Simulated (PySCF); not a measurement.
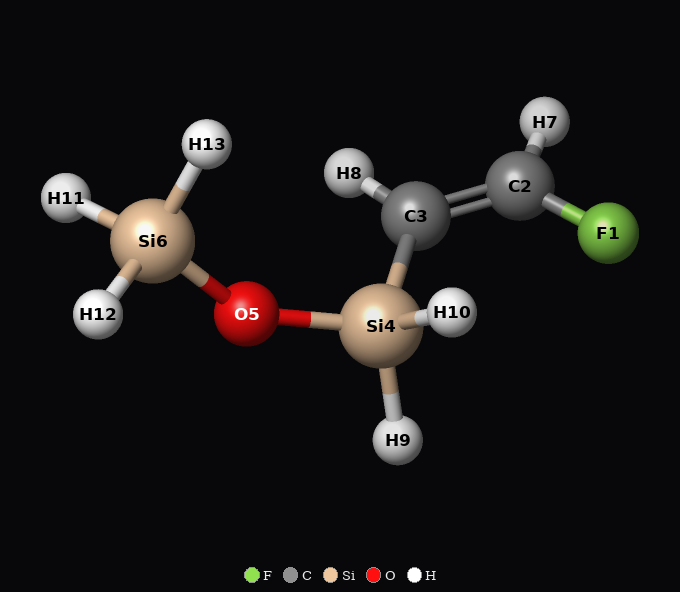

Computed geometry: PBE0-D3(BJ)/def2-SVP optimisation. No frequency run is at hand to confirm it as a minimum. Electric field gradients from the ground-state density, PBE0/STO-3G (PySCF 2.14.0), non-relativistic apart from any core potentials.

Give the largest field-gradient component, the quadrupole coupling constant and the asymmetry for 17O at O5 (Q = −25.6 mb).

```
atom  V_zz (a.u.)  e²qQ/h (MHz)     η
  O5        2.236        −13.45  0.25
```

Run time: the PBE0/STO-3G NMR shielding run behind this (13 atoms in its input) took 4.2 s on one thread of Arm Neoverse V1, with a peak memory of 0.43 GiB. The host was shared with other jobs, which can slow a run.
